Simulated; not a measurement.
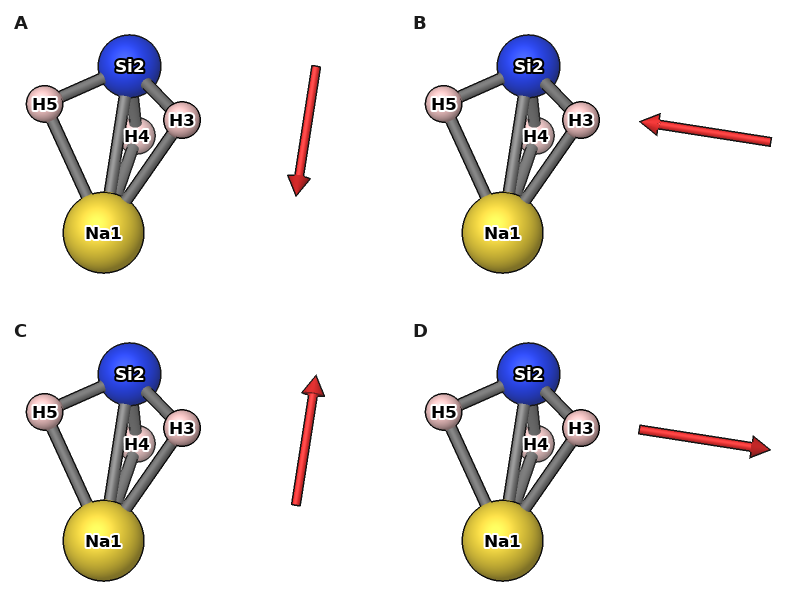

The same molecule four times, each with an arrow. The geometry was computed by an optimisation with PBE0-D4/def2-TZVP. No frequency run is at hand to confirm it as a minimum. Properties computed with RKS PBE0-D4/def2-TZVP.

Which arrow points along the dipole moment, from the negative to the positive end?

A. The dipole moment is 7.55 D; it points from the side of Si2 to the side of Na1 (the outermost atoms at the two ends).

The PBE0-D4/def2-TZVP run behind this (5 atoms in its input) took 6.5 s of wall time on 2 threads of Arm Neoverse V1. The host was shared, so the time is rough. The program was a development build.
